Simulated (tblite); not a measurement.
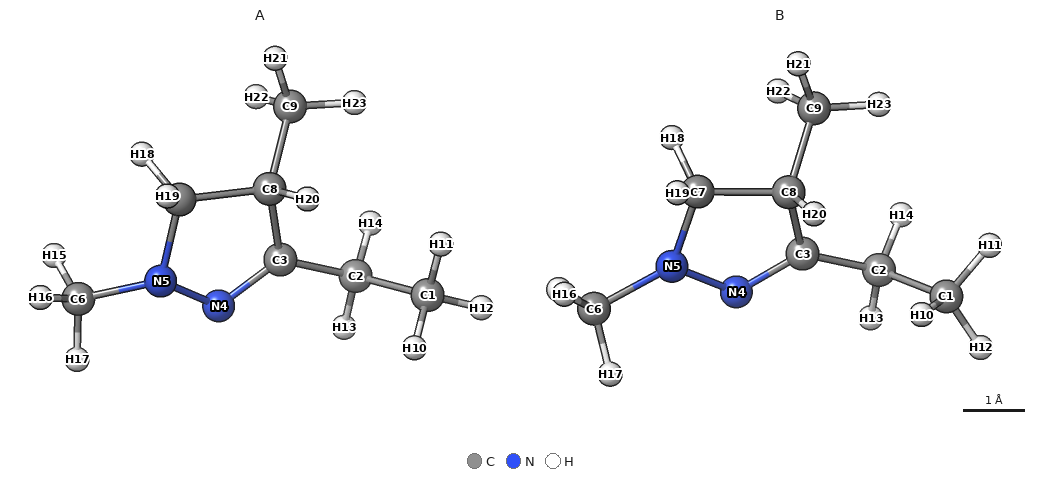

Two geometries of C7H14N2, drawn at one scale. One is the start of a relaxation, the other its converged end. Style: ball-and-stick. Shown at a tilt.

Level of theory: GFN2-xTB geometry optimisation, gas phase in tblite. 

Which geometry has the lower energy?

Structure A is the relaxed one. Over 77 geometry steps the energy falls by 77.2 kJ/mol. H12 moves most after the best rigid fit: 0.75 Å. Largest moves by element: H 0.75 Å, N 0.46 Å, C 0.26 Å. Among the contacts that change: N4–N5 1.404 → 1.358 Å, C3–C8 1.485 → 1.523 Å, C9–H22 1.125 → 1.088 Å, C1–H11 1.119 → 1.087 Å. Bond angles that change, for instance: C6–N5–C7 128.9° → 118.2°, N4–N5–C6 124.4° → 116.1°, N5–C6–H15 105.2° → 112.5°. Groups turn about C1–C2 by about 45°.
